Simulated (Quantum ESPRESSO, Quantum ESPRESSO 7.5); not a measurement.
## BP, zinc blende or diamond type, strained in the (001) plane, stepped through biaxial strain in the plane

Aim: how the results for BP, zinc blende or diamond type, strained in the (001) plane change with biaxial strain in the plane.

Method: plane-wave DFT, PBE, GBRV ultrasoft pseudopotentials, in Quantum ESPRESSO 7.5.

## Step 1: Starting point

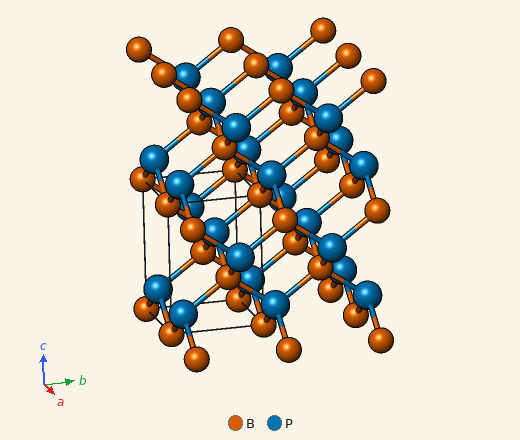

The starting structure, seen from the side, with the c axis up (boron orange, phosphorus blue). 2×2×2 cells are drawn. Some periodic images of atoms are drawn too.

Set-up: The cubic cell is relaxed first; each member is held at its strain in the plane while the axis along [001] relaxes. pwcond (ikind = 0) gives the complex bands along [001] at three points across. Fixed occupations.

Members -2, -1, 0, 1 and 2 took the same steps and show in the table alone.

## Step 2: Relaxing cell and ions of the reference

The bulk crystal is relaxed in cell and atoms; the members are built on its lattice constants.

Contents of ref.vc.in:

```
&control
  prefix = 'ref.vc'
  outdir = './out'
  pseudo_dir = './pseudo'
  nstep = 40
  forc_conv_thr = 0.001
  calculation = 'vc-relax'
/
&system
  ibrav = 0
  nat = 4
  ntyp = 2
  ecutwfc = 50
  ecutrho = 250
  occupations = 'fixed'
/
&electrons
  conv_thr = 1e-10
  mixing_beta = 0.6
  electron_maxstep = 120
/
&ions
/
&cell
  press_conv_thr = 0.2
/
ATOMIC_SPECIES
  B   10.8100  b_pbe_v1.4.uspp.F.UPF
  P   30.9738  p_pbe_v1.5.uspp.F.UPF
CELL_PARAMETERS angstrom
  3.21733585439879 0.00000000000000 0.00000000000000
  0.00000000000000 3.21733585439879 0.00000000000000
  0.00000000000000 0.00000000000000 4.55000000000000
ATOMIC_POSITIONS crystal
  B   0.000000000000 0.000000000000 0.000000000000
  P   0.500000000000 0.000000000000 0.250000000000
  B   0.500000000000 0.500000000000 0.500000000000
  P   0.000000000000 0.500000000000 0.750000000000
K_POINTS automatic
  8 8 6 0 0 0
```

On the command line:

```bash
> OMP_NUM_THREADS=1 mpirun -n 4 pw.x -nk 4 -in ref.vc.in > ref.vc.out
```

Output:

```text
Program PWSCF v.7.5 starts
[citation notice left out]

     Parallel version (MPI & OpenMP), running on       4 processor cores
     Number of MPI processes:                 4
     Threads/MPI process:                     1

     MPI processes distributed on     1 nodes
[...]
Current dimensions of program PWSCF are:
     Max number of different atomic species (ntypx) = 10
     Max number of k-points (npk) =  40000
     Max angular momentum in pseudopotentials (lmaxx) =  4
     Found identity + ( -0.5000 -0.5000 -0.5000) symmetry
     This is a supercell, fractional translations are disabled
     Message from routine setup:
     using ibrav=0 with symmetry is DISCOURAGED, use correct ibrav instead

     K-points division:     npool     =       4
     Subspace diagonalization in iterative solution of the eigenvalue problem:
     a serial algorithm will be used

     G-vector sticks info
     --------------------
     sticks:   dense  smooth     PW     G-vecs:    dense   smooth      PW
     Sum         749     593    185                21351    15271    2661

     Using Slab Decomposition

     bravais-lattice index     =            0
     lattice parameter (alat)  =       6.0799  a.u.
     unit-cell volume          =     317.8343 (a.u.)^3
     number of atoms/cell      =            4
     number of atomic types    =            2
     number of electrons       =        16.00
     number of Kohn-Sham states=            8
     kinetic-energy cutoff     =      50.0000  Ry
     charge density cutoff     =     250.0000  Ry
     scf convergence threshold =      1.0E-10
     mixing beta               =       0.6000
     number of iterations used =            8  plain     mixing
     energy convergence thresh.=      1.0E-04
     force convergence thresh. =      1.0E-03
     press convergence thresh. =      2.0E-01
     Exchange-correlation=  SLA  PW   PBX  PBC
                           (   1   4   3   4   0   0   0)
     nstep                     =           40

     celldm(1)=   6.079884  celldm(2)=   0.000000  celldm(3)=   0.000000
     celldm(4)=   0.000000  celldm(5)=   0.000000  celldm(6)=   0.000000

     crystal axes: (cart. coord. in units of alat)
               a(1) = (   1.000000   0.000000   0.000000 )
               a(2) = (   0.000000   1.000000   0.000000 )
               a(3) = (   0.000000   0.000000   1.414214 )

     reciprocal axes: (cart. coord. in units 2 pi/alat)
               b(1) = (  1.000000  0.000000  0.000000 )
               b(2) = (  0.000000  1.000000  0.000000 )
               b(3) = (  0.000000  0.000000  0.707107 )

     PseudoPot. # 1 for B  read from file:
     ./pseudo/b_pbe_v1.4.uspp.F.UPF
     Pseudo is Ultrasoft + core correction, Zval =  3.0
     Generated by new atomic code, or converted to UPF format
     Using radial grid of  781 points,  4 beta functions with:
                l(1) =   0
                l(2) =   0
                l(3) =   1
                l(4) =   1
     Q(r) pseudized with  8 coefficients,  rinner =    1.100   1.100   1.100

     PseudoPot. # 2 for P  read from file:
     ./pseudo/p_pbe_v1.5.uspp.F.UPF
     Pseudo is Ultrasoft + core correction, Zval =  5.0
     Generated by new atomic code, or converted to UPF format
     Using radial grid of  903 points,  6 beta functions with:
                l(1) =   0
                l(2) =   0
                l(3) =   1
                l(4) =   1
                l(5) =   2
                l(6) =   2
     Q(r) pseudized with  8 coefficients,  rinner =    1.300   1.300   1.300
                                                       1.300   1.300

     atomic species   valence    mass     pseudopotential
     B                 3.00    10.81000     B ( 1.00)
     P                 5.00    30.97380     P ( 1.00)

      8 Sym. Ops. (no inversion) found

   Cartesian axes

     site n.     atom                  positions (alat units)
         1        B      tau(   1) = (   0.0000000   0.0000000   0.0000000  )
         2        P      tau(   2) = (   0.5000000   0.0000000   0.3535534  )
         3        B      tau(   3) = (   0.5000000   0.5000000   0.7071068  )
         4        P      tau(   4) = (   0.0000000   0.5000000   1.0606602  )

     number of k points=    60
                       cart. coord. in units 2pi/alat
        k(    1) = (   0.0000000   0.0000000   0.0000000), wk =   0.0052083
        k(    2) = (   0.0000000   0.0000000   0.1178511), wk =   0.0104167
        k(    3) = (   0.0000000   0.0000000   0.2357023), wk =   0.0104167
        k(    4) = (   0.0000000   0.0000000  -0.3535534), wk =   0.0052083
        k(    5) = (   0.0000000   0.1250000   0.0000000), wk =   0.0208333
        k(    6) = (   0.0000000   0.1250000   0.1178511), wk =   0.0416667
        k(    7) = (   0.0000000   0.1250000   0.2357023), wk =   0.0416667
        k(    8) = (   0.0000000   0.1250000  -0.3535534), wk =   0.0208333
        k(    9) = (   0.0000000   0.2500000   0.0000000), wk =   0.0208333
        k(   10) = (   0.0000000   0.2500000   0.1178511), wk =   0.0416667
[...]
k(   60) = (  -0.5000000  -0.5000000  -0.3535534), wk =   0.0052083

     Dense  grid:    21351 G-vectors     FFT dimensions: (  32,  32,  45)

     Smooth grid:    15271 G-vectors     FFT dimensions: (  27,  27,  40)

     Estimated max dynamical RAM per process >      39.43 MB

     Estimated total dynamical RAM >     142.08 MB

     Initial potential from superposition of free atoms

     starting charge      15.9991, renormalised to      16.0000
     Starting wfcs are   16 randomized atomic wfcs

     total cpu time spent up to now is        1.0 secs

     per-process dynamical memory:    26.6 Mb

     Self-consistent Calculation

     iteration #  1     ecut=    50.00 Ry     beta= 0.60
     Davidson diagonalization with overlap
     ethr =  1.00E-02,  avg # of iterations =  2.0

     total cpu time spent up to now is        1.2 secs

     total energy              =     -43.90455215 Ry
     estimated scf accuracy    <       0.27402892 Ry

     iteration #  2     ecut=    50.00 Ry     beta= 0.60
[...]
total energy              =     -43.94570844 Ry
     estimated scf accuracy    <       0.01338786 Ry

     iteration #  3     ecut=    50.00 Ry     beta= 0.60
[...]
total energy              =     -43.94648153 Ry
     estimated scf accuracy    <       0.00184580 Ry

     iteration #  4     ecut=    50.00 Ry     beta= 0.60
[...]
P                0.0000000000        0.5000000000        0.7499994403
End final coordinates

[...]
Final scf calculation at the relaxed structure.
     The G-vectors are recalculated for the final unit cell
     Results may differ from those at the preceding step.

     G-vector sticks info
     --------------------
     sticks:   dense  smooth     PW     G-vecs:    dense   smooth      PW
     Sum         741     593    185                21231    15159    2661

     Using Slab Decomposition

     bravais-lattice index     =            0
     lattice parameter (alat)  =       6.0799  a.u.
     unit-cell volume          =     317.0609 (a.u.)^3
     number of atoms/cell      =            4
     number of atomic types    =            2
     number of electrons       =        16.00
     number of Kohn-Sham states=            8
     kinetic-energy cutoff     =      50.0000  Ry
     charge density cutoff     =     250.0000  Ry
     scf convergence threshold =      1.0E-12
     mixing beta               =       0.6000
     number of iterations used =            8  plain     mixing
     press convergence thresh. =      2.0E-01
     Exchange-correlation=  SLA  PW   PBX  PBC
                           (   1   4   3   4   0   0   0)

     celldm(1)=   6.079884  celldm(2)=   0.000000  celldm(3)=   0.000000
     celldm(4)=   0.000000  celldm(5)=   0.000000  celldm(6)=   0.000000

     crystal axes: (cart. coord. in units of alat)
               a(1) = (   0.999230   0.000000   0.000000 )
               a(2) = (   0.000000   0.999230   0.000000 )
               a(3) = (   0.000000   0.000000   1.412947 )

     reciprocal axes: (cart. coord. in units 2 pi/alat)
               b(1) = (  1.000771 -0.000000  0.000000 )
               b(2) = ( -0.000000  1.000771  0.000000 )
               b(3) = (  0.000000  0.000000  0.707741 )

     PseudoPot. # 1 for B  read from file:
     ./pseudo/b_pbe_v1.4.uspp.F.UPF
     Pseudo is Ultrasoft + core correction, Zval =  3.0
     Generated by new atomic code, or converted to UPF format
     Using radial grid of  781 points,  4 beta functions with:
                l(1) =   0
                l(2) =   0
                l(3) =   1
                l(4) =   1
     Q(r) pseudized with  8 coefficients,  rinner =    1.100   1.100   1.100

     PseudoPot. # 2 for P  read from file:
     ./pseudo/p_pbe_v1.5.uspp.F.UPF
     Pseudo is Ultrasoft + core correction, Zval =  5.0
     Generated by new atomic code, or converted to UPF format
     Using radial grid of  903 points,  6 beta functions with:
                l(1) =   0
                l(2) =   0
                l(3) =   1
                l(4) =   1
                l(5) =   2
                l(6) =   2
     Q(r) pseudized with  8 coefficients,  rinner =    1.300   1.300   1.300
                                                       1.300   1.300

     atomic species   valence    mass     pseudopotential
     B                 3.00    10.81000     B ( 1.00)
     P                 5.00    30.97380     P ( 1.00)

      8 Sym. Ops. (no inversion) found

   Cartesian axes

     site n.     atom                  positions (alat units)
         1        B      tau(   1) = (   0.0000000   0.0000000   0.0000000  )
         2        P      tau(   2) = (   0.4996150   0.0000000   0.3532376  )
         3        B      tau(   3) = (   0.4996150   0.4996150   0.7064736  )
         4        P      tau(   4) = (   0.0000000   0.4996150   1.0597096  )

     number of k points=    60
                       cart. coord. in units 2pi/alat
        k(    1) = (   0.0000000   0.0000000   0.0000000), wk =   0.0052083
        k(    2) = (   0.0000000   0.0000000   0.1179568), wk =   0.0104167
        k(    3) = (   0.0000000   0.0000000   0.2359135), wk =   0.0104167
        k(    4) = (   0.0000000   0.0000000  -0.3538703), wk =   0.0052083
        k(    5) = (  -0.0000000   0.1250963   0.0000000), wk =   0.0208333
        k(    6) = (  -0.0000000   0.1250963   0.1179568), wk =   0.0416667
        k(    7) = (  -0.0000000   0.1250963   0.2359135), wk =   0.0416667
        k(    8) = (  -0.0000000   0.1250963  -0.3538703), wk =   0.0208333
        k(    9) = (  -0.0000000   0.2501927   0.0000000), wk =   0.0208333
        k(   10) = (  -0.0000000   0.2501927   0.1179568), wk =   0.0416667
[...]
k(   60) = (  -0.5003853  -0.5003853  -0.3538703), wk =   0.0052083

     Dense  grid:    21231 G-vectors     FFT dimensions: (  32,  32,  45)

     Smooth grid:    15159 G-vectors     FFT dimensions: (  27,  27,  40)

     Estimated max dynamical RAM per process >      39.60 MB

     Estimated total dynamical RAM >     142.83 MB

     Initial potential from superposition of free atoms

     starting charge      15.9991, renormalised to      16.0000
     Starting wfcs are   16 randomized atomic wfcs

     total cpu time spent up to now is       10.7 secs

     per-process dynamical memory:    45.2 Mb

     Self-consistent Calculation

     iteration #  1     ecut=    50.00 Ry     beta= 0.60
     Davidson diagonalization with overlap
     ethr =  1.00E-06,  avg # of iterations = 12.2

     total cpu time spent up to now is       11.4 secs

     total energy              =     -43.88765045 Ry
     estimated scf accuracy    <       0.31378485 Ry

[...]
iteration # 19     ecut=    50.00 Ry     beta= 0.60
[...]
End of self-consistent calculation

          k = 0.0000 0.0000 0.0000 (  1891 PWs)   bands (ev):

    -6.2627  -1.4406   0.5970   5.0480   5.0480   9.1395   9.1395   9.1408

          k = 0.0000 0.0000 0.1180 (  1895 PWs)   bands (ev):

    -6.0965  -2.3764   1.7187   5.2048   5.2048   8.5144   8.5144   8.5778

          k = 0.0000 0.0000 0.2359 (  1900 PWs)   bands (ev):

    -5.6011  -3.6859   3.5569   5.6698   5.6698   7.2052   7.4201   7.4201

          k = 0.0000 0.0000-0.3539 (  1900 PWs)   bands (ev):

    -4.7884  -4.7884   5.4525   5.4525   6.4241   6.4241   6.4241   6.4241

          k =-0.0000 0.1251 0.0000 (  1895 PWs)   bands (ev):

    -6.0759  -1.3826   0.7131   4.1149   5.2034   8.0219   8.3869   9.0424

          k =-0.0000 0.1251 0.1180 (  1889 PWs)   bands (ev):

    -5.9109  -2.2581   1.6876   4.3682   5.3566   6.9746   8.5005   8.7164

[...]
highest occupied level (ev):     9.1408

!    total energy              =     -43.94706611 Ry
     estimated scf accuracy    <          5.0E-13 Ry

     The total energy is the sum of the following terms:
     one-electron contribution =      13.36945574 Ry
     hartree contribution      =       2.54546413 Ry
     xc contribution           =     -17.97217993 Ry
     ewald contribution        =     -41.88980606 Ry

     convergence has been achieved in  19 iterations

     Forces acting on atoms (cartesian axes, Ry/au):

     atom    1 type  1   force =     0.00000000    0.00000000    0.00000000
     atom    2 type  2   force =     0.00000000    0.00000000    0.00000029
     atom    3 type  1   force =     0.00000000    0.00000000    0.00000000
     atom    4 type  2   force =     0.00000000    0.00000000   -0.00000029

     Total force =     0.000000     Total SCF correction =     0.000000
     SCF correction compared to forces is large: reduce conv_thr to get better values

     Computing stress (Cartesian axis) and pressure

          total   stress  (Ry/bohr**3)                   (kbar)     P=        0.01
   0.00000031  -0.00000000   0.00000000            0.05       -0.00        0.00
  -0.00000000   0.00000031   0.00000000           -0.00        0.05        0.00
   0.00000000   0.00000000  -0.00000042            0.00        0.00       -0.06

[...]
=------------------------------------------------------------------------------=
   JOB DONE.
=------------------------------------------------------------------------------=
```

Run time: 18 s. Hardware: 4 MPI ranks of Intel Xeon 6975P-C (Granite Rapids), shared host; peak memory 0.34 GiB; 70 s of CPU time.

Little changed from the start: no atom moved by 0.005 Å and no cell edge by 0.1 %.

 The last row is no step: it is a fresh SCF in the final cell with a new plane-wave basis, +0 meV from the row before.

This step gave:

| Property | Result |
| --- | --- |
| free energy | -597.9303 eV |
| valence top, on the run's zero | 9.141 eV |

(Part 1 of 5 ends here.)

[Logs are printed without paths, hosts, clocks, repeated set-up lines and the standing remarks that a program may print on its own settings, such as how far it seeks lower states.]

[Hosts, paths, dates, database ids (printed as entryN), source tags and the programs' standing remarks are cut or masked in the printed files.]

[Maps of the electrostatic potential energy from the unnamed code leave out the sawtooth potential of an applied field or a dipole correction, so their vacuum need not be flat; planar profiles and work functions include it.]
